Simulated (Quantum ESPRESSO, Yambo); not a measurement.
# TlTe (GaSe-type monolayer): Bethe-Salpeter spectra with Yambo, part 2 of 3

Aim: the absorption spectrum of TlTe (GaSe-type monolayer) with electron-hole interaction, and what each part of the kernel does.

Quantum ESPRESSO 7.5 and Yambo 5.3.0; PBE and many-body steps on it, plane waves. Known limits of the many-body steps: not at the basis limit; exchange with frozen shells missing; no spin-orbit coupling; bindings not settled in the k mesh.

So far. Step 4 (Screening and self-energy, 6×6×1 mesh, 73 bands …): The gap on the mesh goes from 0.45 eV to 1.22 eV, a correction of +0.77 eV. Step 5 (Excitons): The lowest state lies at 0.760 eV, 0.494 eV under the direct gap.

## (6) Levels from G0W0

This step: Bethe-Salpeter equation on PBE with G0W0 levels, plane waves, norm-conserving pseudopotentials.

The input, bse3.in:

```
optics
bss
bse
em1s
dipoles
rim_cut
rim_w
RandQpts= 3000000
RandGvec= 100 RL
CUTGeo= "slab z"
RandGvecW= 9 RL
Chimod= "HARTREE"
BSKmod= "SEX"
BSEmod= "resonant"
BSSmod= "d"
BSENGexx= 30 Ry
BSENGBlk= 4 Ry
% BSEQptR
 1 | 1 |
%
% BSEBands
 25 | 31 |
%
% BEnRange
 0 | 5 | eV
%
% BDmRange
 0.1 | 0.1 | eV
%
BEnSteps= 101
% BLongDir
 1 | 0 | 0 |
%
% BndsRnXs
 1 | 49 |
%
NGsBlkXs= 4 Ry
% LongDrXs
 1 | 1 | 0 |
%
KfnQPdb= "E < ./gw1/ndb.QP"
WRbsWF
```

On the command line:

```
OMP_NUM_THREADS=1 mpirun -n 4 yambo -F bse3.in -J bse3,bse2_W -C bse3 > bse3.log
```

What it wrote:

```text
 Yambo, version 5.3.0

 [02] CORE Variables Setup
 =========================

  [... cell, symmetries and grids as in the set-up ...]

  [02.05] Energies & Occupations
  ==============================

  [X] === General ===
  [X] Electronic Temperature                        :  0.000000  0.000000 [eV K]
  [X] Bosonic    Temperature                        :  0.000000  0.000000 [eV K]
  [X] Finite Temperature mode                       : no
  [X] El. density                                   :  0.17073E+24 [cm-3]
  [X] Fermi Level                                   : -0.027259 [eV]

  [X] === Gaps and Widths ===
  [X] Conduction Band Min                           :  0.453506 [eV]
  [X] Valence Band Max                              :  0.000000 [eV]
  [X] Filled Bands                                  :  29
  [X] Empty Bands                                   :   30   73
  [X] Direct Gap                                    :  0.515210 [eV]
  [X] Direct Gap localized at k                     :  1
  [X] Indirect Gap                                  :  0.453506 [eV]
  [X] Indirect Gap between kpts                     :  2  1
  [X] Last valence band width                       :  1.022527 [eV]
  [X] 1st conduction band width                     :  0.894577 [eV]

 [03] Transferred momenta grid and indexing
 ==========================================

 IBZ Q-points                                      :   7
 BZ  Q-points                                      :   36

 K/Q-points units:
 rlu = crystal or reduced units; cc = cartesian coordinates; iku = interal k-units

 Q [1]          [rlu]:  0.000000  0.000000  0.000000
 Q [2]          [rlu]:  0.31824E-18  0.16667       0.0000
 Q [3]          [rlu]:  0.63647E-18  0.33333       0.0000
[...]
[K+QP] === Gaps and Widths ===
  [K+QP] Conduction Band Min                        :  1.224255 [eV]
  [K+QP] Valence Band Max                           :  0.000000 [eV]
  [K+QP] Filled Bands                               :  29
  [K+QP] Empty Bands                                :   30   73
  [K+QP] Direct Gap                                 :  1.254369 [eV]
  [K+QP] Direct Gap localized at k                  :  1
  [K+QP] Indirect Gap                               :  1.224255 [eV]
  [K+QP] Indirect Gap between kpts                  :  2  1
  [K+QP] Last valence band width                    :  1.094289 [eV]
  [K+QP] 1st conduction band width                  :  1.057255 [eV]

  [coarse-grid] Minimum Bare Gap        [ev]:  0.453506
  [coarse-grid] Minimum Gap Correction  [ev]:  0.770749

  Eqp @ K [1]
  -36.00461 -36.00461 -36.00453 -36.00453 -35.95541 -35.95541 -35.95528 -35.95528
  -35.93886 -35.93873 -11.34422 -11.05723 -11.05723 -10.96247 -10.89593 -10.89593
  -10.87972 -10.87972 -10.80500 -10.70468 -10.70468 -10.30102  -5.62103  -3.58797
[...]
Eqp @ K [2]
[...]
Eqp @ K [3]
[...]
Eqp @ K [4]
[...]
Eqp @ K [5]
[...]
Eqp @ K [6]
[...]
Eqp @ K [7]
[...]
10.83833  11.02098  11.29507  11.33113  11.76348  12.41173  12.58101  12.74917
   13.24460  13.60250  14.02501  14.47905  14.96427  14.98747  14.98850  15.19276

 [07] Dipoles
 ============

  [07.01] Setup: observables and procedures
  =========================================

  [WARNING] [r,Vnl^pseudo] included in position and velocity dipoles.

  [WARNING] In case H contains other non local terms, these are neglected

 [08] Static Dielectric Matrix
 =============================

    [09.01.05.03] Main kernel loop
    ==============================

    [09.01.05.04] Wave-Function Phases
    ==================================

    [BSE] WF phases found       :  75.85034 [o/o]

   [09.01.06] BSE solver(s) @q1
   ============================

   [09.01.07] Diago Solver @q1
   ===========================

 [12] Game Over & Game summary
```

Numbers from this step:

| Property | Result |
| --- | --- |
| transitions in the window | 360 |
| direct gap of the transition levels | 1.254 eV |
| lowest state | 0.7677 eV |
| first strong exciton (over a fiftieth of the strongest listed) | 0.8634 eV |
| binding of the lowest state below the direct gap | 0.4867 eV |

The lowest state lies at 0.768 eV, 0.487 eV under the direct gap.

The Im polarisability of the sheet has structure finer than the step of the table below, so its rows give means over 0.25 eV, whole bins alone (the curve runs from 0 to 5 eV). Peaks (eV: height): BSE 0.850: 38.3, 1.950: 31.5, 3.400: 24.6; no electron-hole interaction 1.450: 35.6, 2.500: 24.7, 2.800: 30.4, 3.300: 21.0, 3.950: 23.4.

Sheet polarisability (bohr); field along x; broadening 0.1 eV; transition window only. Limits: finite bands, cutoff and mesh; exchange with frozen shells missing; no spin-orbit coupling; exciton not shown settled in the k mesh. Im polarisability of the sheet against photon energy; means over each step:

```tsv
photon energy (eV)	BSE	no electron-hole interaction
0.25	1.34	0.420
0.50	3.46	0.614
0.75	20.0	1.03
1.00	19.5	2.32
1.25	4.23	11.5
1.50	3.65	23.3
1.75	11.6	4.74
2.00	28.1	2.87
2.25	26.0	5.93
2.50	18.8	20.1
2.75	11.1	26.4
3.00	6.26	17.5
3.25	13.0	17.3
3.50	18.0	10.8
3.75	8.99	10.2
4.00	5.67	19.6
4.25	2.84	13.5
4.50	3.29	8.50
4.75	3.92	3.48
```

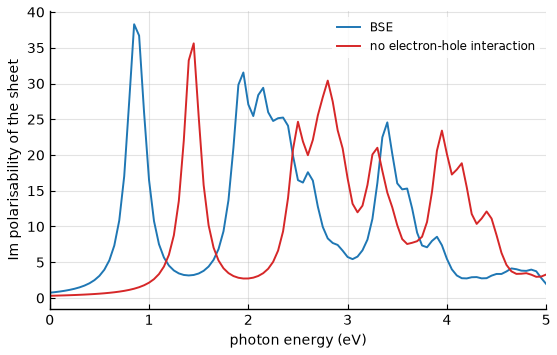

Im polarisability of the sheet against photon energy.

## (7) Triplet (no exchange term)

This step: Bethe-Salpeter equation on PBE with a scissors shift, plane waves, norm-conserving pseudopotentials.

bse4.in, as its differences from bse3.in of step 6:

```diff
@@ -15,3 +15,3 @@
 BSSmod= "d"
-BSENGexx= 30 Ry
+BSENGexx= 1 RL
 BSENGBlk= 4 Ry
@@ -40,3 +40,5 @@
 %
-KfnQPdb= "E < ./gw1/ndb.QP"
+% KfnQP_E
+ 0.739 | 1.0 | 1.0 |
+%
 WRbsWF
```

On the command line:

```
OMP_NUM_THREADS=1 mpirun -n 4 yambo -F bse4.in -J bse4,bse2_W -C bse4 > bse4.log
```

What it wrote:

```text
 Yambo, version 5.3.0

 [02] CORE Variables Setup
 =========================

  [... cell, symmetries and grids as in the set-up ...]

  [02.05] Energies & Occupations
  ==============================

  [X] === General ===
  [X] Electronic Temperature                        :  0.000000  0.000000 [eV K]
  [X] Bosonic    Temperature                        :  0.000000  0.000000 [eV K]
  [X] Finite Temperature mode                       : no
  [X] El. density                                   :  0.17073E+24 [cm-3]
  [X] Fermi Level                                   : -0.027259 [eV]

  [X] === Gaps and Widths ===
  [X] Conduction Band Min                           :  0.453506 [eV]
  [X] Valence Band Max                              :  0.000000 [eV]
  [X] Filled Bands                                  :  29
  [X] Empty Bands                                   :   30   73
  [X] Direct Gap                                    :  0.515210 [eV]
  [X] Direct Gap localized at k                     :  1
  [X] Indirect Gap                                  :  0.453506 [eV]
  [X] Indirect Gap between kpts                     :  2  1
  [X] Last valence band width                       :  1.022527 [eV]
  [X] 1st conduction band width                     :  0.894577 [eV]

 [03] Transferred momenta grid and indexing
 ==========================================

 IBZ Q-points                                      :   7
 BZ  Q-points                                      :   36

 K/Q-points units:
 rlu = crystal or reduced units; cc = cartesian coordinates; iku = interal k-units

 Q [1]          [rlu]:  0.000000  0.000000  0.000000
 Q [2]          [rlu]:  0.31824E-18  0.16667       0.0000
 Q [3]          [rlu]:  0.63647E-18  0.33333       0.0000
[...]
[K+QP] === Gaps and Widths ===
  [K+QP] Conduction Band Min                        :  1.192506 [eV]
  [K+QP] Valence Band Max                           :  0.000000 [eV]
  [K+QP] Filled Bands                               :  29
  [K+QP] Empty Bands                                :   30   73
  [K+QP] Direct Gap                                 :  1.254210 [eV]
  [K+QP] Direct Gap localized at k                  :  1
  [K+QP] Indirect Gap                               :  1.192506 [eV]
  [K+QP] Indirect Gap between kpts                  :  2  1
  [K+QP] Last valence band width                    :  1.022527 [eV]
  [K+QP] 1st conduction band width                  :  0.894577 [eV]

  [coarse-grid] Minimum Bare Gap        [ev]:  0.453506
  [coarse-grid] Minimum Gap Correction  [ev]:  0.739000

  Eqp @ K [1]
  -36.07307 -36.07307 -36.07299 -36.07299 -36.02387 -36.02387 -36.02375 -36.02375
  -36.00732 -36.00719 -11.41268 -11.12569 -11.12569 -11.03094 -10.96439 -10.96439
  -10.94819 -10.94819 -10.87347 -10.77314 -10.77314 -10.36948  -5.68949  -3.65643
[...]
Eqp @ K [2]
[...]
Eqp @ K [3]
[...]
Eqp @ K [4]
[...]
Eqp @ K [5]
[...]
Eqp @ K [6]
[...]
Eqp @ K [7]
[...]
10.83389  11.01654  11.29063  11.32669  11.75904  12.40729  12.57657  12.74473
   13.24017  13.59806  14.02057  14.47461  14.95984  14.98304  14.98407  15.18832

 [07] Dipoles
 ============

  [07.01] Setup: observables and procedures
  =========================================

  [WARNING] [r,Vnl^pseudo] included in position and velocity dipoles.

  [WARNING] In case H contains other non local terms, these are neglected

 [08] Static Dielectric Matrix
 =============================

    [09.01.05.03] Main kernel loop
    ==============================

    [09.01.05.04] Wave-Function Phases
    ==================================

    [BSE] WF phases found       :  75.85034 [o/o]

   [09.01.06] BSE solver(s) @q1
   ============================

   [09.01.07] Diago Solver @q1
   ===========================

 [12] Game Over & Game summary
```

The lowest triplet lies at 0.664 eV; without spin-orbit coupling triplets are dark, so no spectrum is read.

## (8) Beyond Tamm-Dancoff

bse5.in, as its differences from bse4.in of step 7:

```diff
@@ -13,5 +13,5 @@
 BSKmod= "SEX"
-BSEmod= "resonant"
+BSEmod= "coupling"
 BSSmod= "d"
-BSENGexx= 1 RL
+BSENGexx= 30 Ry
 BSENGBlk= 4 Ry
```

On the command line:

```
OMP_NUM_THREADS=1 mpirun -n 4 yambo -F bse5.in -J bse5,bse2_W -C bse5 > bse5.log
```

What it wrote:

```text
 Yambo, version 5.3.0

 [02] CORE Variables Setup
 =========================

  [... cell, symmetries and grids as in the set-up ...]

  [02.05] Energies & Occupations
  ==============================

  [X] === General ===
  [X] Electronic Temperature                        :  0.000000  0.000000 [eV K]
  [X] Bosonic    Temperature                        :  0.000000  0.000000 [eV K]
  [X] Finite Temperature mode                       : no
  [X] El. density                                   :  0.17073E+24 [cm-3]
[...]
=========================================

  [WARNING] [r,Vnl^pseudo] included in position and velocity dipoles.

  [WARNING] In case H contains other non local terms, these are neglected

 [08] Static Dielectric Matrix
 =============================

    [09.01.05.03] Main kernel loop
    ==============================

    [09.01.05.04] Wave-Function Phases
    ==================================

    [BSE] WF phases found       :  75.85034 [o/o]

   [09.01.06] BSE solver(s) @q1
   ============================

   [09.01.07] Diago Solver @q1
   ===========================

   [WARNING] Parallel non-herm diag not yet implemented. Switching to LK

 [12] Game Over & Game summary
```

This step gave:

| Item | Value |
| --- | --- |
| transitions in the window | 360 |
| direct gap of the transition levels | 1.254 eV |
| lowest state | 0.7451 eV |
| first strong exciton (over a fiftieth of the strongest listed) | 0.9426 eV |
| binding of the lowest state below the direct gap | 0.5091 eV |

The lowest state lies at 0.745 eV, 0.509 eV under the direct gap.

## (9) Finite momentum (q 2)

bse6.in, as its differences from bse5.in of step 8:

```diff
@@ -13,3 +13,3 @@
 BSKmod= "SEX"
-BSEmod= "coupling"
+BSEmod= "resonant"
 BSSmod= "d"
@@ -18,3 +18,3 @@
 % BSEQptR
- 1 | 1 |
+ 2 | 2 |
 %
@@ -24,3 +24,3 @@
 % BEnRange
- 0 | 5 | eV
+ 0 | 4 | eV
 %
@@ -29,3 +29,3 @@
 %
-BEnSteps= 101
+BEnSteps= 81
 % BLongDir
```

On the command line:

```
OMP_NUM_THREADS=1 mpirun -n 4 yambo -F bse6.in -J bse6,bse2_W -C bse6 > bse6.log
```

What it wrote:

```text
 Yambo, version 5.3.0

 [02] CORE Variables Setup
 =========================

  [... cell, symmetries and grids as in the set-up ...]

  [02.05] Energies & Occupations
  ==============================

  [X] === General ===
  [X] Electronic Temperature                        :  0.000000  0.000000 [eV K]
  [X] Bosonic    Temperature                        :  0.000000  0.000000 [eV K]
  [X] Finite Temperature mode                       : no
  [X] El. density                                   :  0.17073E+24 [cm-3]
[...]
[07] Dipoles
 ============

  [07.01] Setup: observables and procedures
  =========================================

  [WARNING] [r,Vnl^pseudo] included in position and velocity dipoles.

  [WARNING] In case H contains other non local terms, these are neglected

 [08] Static Dielectric Matrix
 =============================

    [09.01.05.03] Main kernel loop
    ==============================

    [09.01.05.04] Wave-Function Phases
    ==================================

    [BSE] WF phases found       :  75.85034 [o/o]

   [09.01.06] BSE solver(s) @q2
   ============================

   [09.01.07] Diago Solver @q2
   ===========================

 [12] Game Over & Game summary
```

This step gave:

```
transitions in the window                                      : 360
lowest state                                                   : 0.6836 eV
first strong exciton (over a fiftieth of the strongest listed) : 1.618 eV
```

The lowest state lies at 0.684 eV.

## (10) Finite momentum (q 3)

bse7.in, as its differences from bse6.in of step 9:

```diff
@@ -18,3 +18,3 @@
 % BSEQptR
- 2 | 2 |
+ 3 | 3 |
 %
```

On the command line:

```
OMP_NUM_THREADS=1 mpirun -n 4 yambo -F bse7.in -J bse7,bse2_W -C bse7 > bse7.log
```

What it wrote:

```text
 Yambo, version 5.3.0

 [02] CORE Variables Setup
 =========================

  [... cell, symmetries and grids as in the set-up ...]

  [02.05] Energies & Occupations
  ==============================

  [X] === General ===
  [X] Electronic Temperature                        :  0.000000  0.000000 [eV K]
  [X] Bosonic    Temperature                        :  0.000000  0.000000 [eV K]
  [X] Finite Temperature mode                       : no
  [X] El. density                                   :  0.17073E+24 [cm-3]
[...]
[07] Dipoles
 ============

  [07.01] Setup: observables and procedures
  =========================================

  [WARNING] [r,Vnl^pseudo] included in position and velocity dipoles.

  [WARNING] In case H contains other non local terms, these are neglected

 [08] Static Dielectric Matrix
 =============================

    [09.01.05.03] Main kernel loop
    ==============================

    [09.01.05.04] Wave-Function Phases
    ==================================

    [BSE] WF phases found       :  75.85034 [o/o]

   [09.01.06] BSE solver(s) @q3
   ============================

   [09.01.07] Diago Solver @q3
   ===========================

 [12] Game Over & Game summary
```

This step gave:

```
transitions in the window                                      : 360
lowest state                                                   : 0.8773 eV
first strong exciton (over a fiftieth of the strongest listed) : 1.478 eV
```

The lowest state lies at 0.877 eV.

The Im polarisability of the sheet has structure finer than the step of the table below, so its rows give means over 0.25 eV, whole bins alone (the curve runs from 0 to 4 eV). Peaks (eV: height): no electron-hole interaction 3.450: 1.63.

Sheet polarisability (bohr); longitudinal response along q; broadening 0.1 eV; transition window only; momentum transfer q number 3. Limits: finite bands, cutoff and mesh; exchange with frozen shells missing; no spin-orbit coupling; exciton not shown settled in the k mesh. Im polarisability of the sheet against photon energy; means over each step:

```tsv
photon energy (eV)	BSE	no electron-hole interaction
0.25	0.0169	0.0214
0.50	0.0189	0.0241
0.75	0.0215	0.0275
1.00	0.0251	0.0318
1.25	0.0318	0.0376
1.50	0.0511	0.0463
1.75	0.0612	0.0649
2.00	0.132	0.129
2.25	0.175	0.140
2.50	0.203	0.304
2.75	0.321	0.449
3.00	0.451	0.474
3.25	0.394	0.921
3.50	0.652	1.49
3.75	1.02	1.59
```

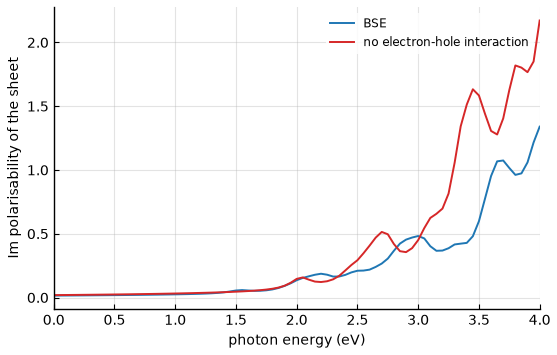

Im polarisability of the sheet against photon energy.

## (11) RPA with local fields (no direct term)

The input, bse8.in:

```
optics
bss
bse
em1s
dipoles
rim_cut
rim_w
RandQpts= 3000000
RandGvec= 100 RL
CUTGeo= "slab z"
RandGvecW= 9 RL
Chimod= "HARTREE"
BSKmod= "HARTREE"
BSEmod= "resonant"
BSSmod= "h"
BSENGexx= 30 Ry
BSENGBlk= 4 Ry
% BSEQptR
 1 | 1 |
%
% BSEBands
 24 | 34 |
%
% BEnRange
 0 | 6 | eV
%
% BDmRange
 0.1 | 0.1 | eV
%
BEnSteps= 121
% BLongDir
 1 | 0 | 0 |
%
% BndsRnXs
 1 | 49 |
%
NGsBlkXs= 4 Ry
% LongDrXs
 1 | 1 | 0 |
%
% KfnQP_E
 0.739 | 1.0 | 1.0 |
%
BSHayTrs= -0.02
```

On the command line:

```
OMP_NUM_THREADS=1 mpirun -n 4 yambo -F bse8.in -J bse8,bse2_W -C bse8 > bse8.log
```

What it wrote:

```text
 Yambo, version 5.3.0

 [02] CORE Variables Setup
 =========================

  [... cell, symmetries and grids as in the set-up ...]

  [02.05] Energies & Occupations
  ==============================

  [X] === General ===
  [X] Electronic Temperature                        :  0.000000  0.000000 [eV K]
  [X] Bosonic    Temperature                        :  0.000000  0.000000 [eV K]
  [X] Finite Temperature mode                       : no
  [X] El. density                                   :  0.17073E+24 [cm-3]
[...]
q_min[ 1 ]:  0.16667      0.11140E-11   0.0000     [rlu]
     0.166667  0.083333  0.000000 [iku]
    q_min[ 2 ]:  0.31824E-18  0.16667       0.0000     [rlu]
     0.84710E-11  0.16667       0.0000     [iku]
    G-vectors :   9

    [09.01.05.02] Main kernel loop
    ==============================

   [09.01.06] BSE solver(s) @q1
   ============================

   [09.01.07] Haydock Solver in the optics basis @q1 using the hermitian scheme
   ============================================================================

   Accuracy (requested)      : -0.020000 [o/o]
   Accuracy (reached)        :  0.018127 [o/o]
   Iterations                :   97

 [12] Game Over & Game summary
```

This step gave:

* transitions in the window: 1080
* direct gap of the transition levels: 1.254 eV

The Im polarisability of the sheet has structure finer than the step of the table below, so its rows give means over 0.25 eV, whole bins alone (the curve runs from 0 to 6 eV). Peaks (eV: height): BSE 1.500: 32.7, 2.700: 27.9, 3.050: 19.5, 3.900: 20.4, 4.100: 19.6, 5.800: 18.0; no electron-hole interaction 1.500: 36.3, 2.650: 31.2, 3.000: 27.0, 4.100: 21.8, 5.250: 13.9, 5.600: 16.7.

Sheet polarisability (bohr); field along x; broadening 0.1 eV; transition window only. Limits: finite bands, cutoff and mesh; exchange with frozen shells missing; no spin-orbit coupling. Table of Im polarisability of the sheet by photon energy; means over each step:

```tsv
photon energy (eV)	BSE	no electron-hole interaction
0.25	0.384	0.426
0.50	0.535	0.595
0.75	0.830	0.927
1.00	1.60	1.80
1.25	5.31	6.15
1.50	24.1	26.0
1.75	8.05	8.12
2.00	3.26	3.91
2.25	6.13	9.30
2.50	19.5	27.7
2.75	22.2	24.3
3.00	17.9	22.0
3.25	15.2	11.7
3.50	9.82	7.72
3.75	12.8	13.3
4.00	18.0	19.3
4.25	16.5	17.5
4.50	8.86	8.82
4.75	5.83	7.42
5.00	6.95	9.85
5.25	9.05	12.2
5.50	9.15	12.4
5.75	16.0	14.9
```

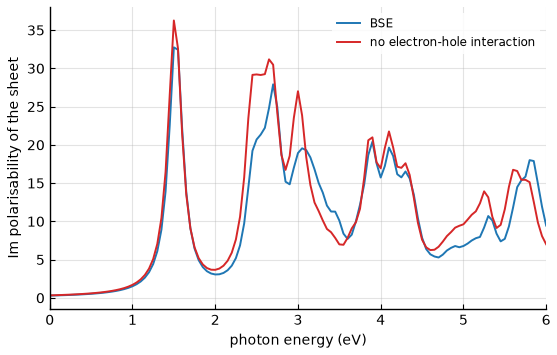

Im polarisability of the sheet, plotted against photon energy.

(Continued in part 3 of 3.)

[Paths, hosts, dates, memory and timing lines, banners, echoed tables and standing remarks are left out of the program output.]

[Logs are printed without paths, hosts, clocks, repeated set-up lines and the standing remarks that a program may print on its own settings, such as how far it seeks lower states.]

[Runs of the session that timed out or met a known fault of the program may be left out.]

[Hosts, paths, dates, database ids (printed as entryN), source tags and the programs' standing remarks are cut or masked in the printed files.]
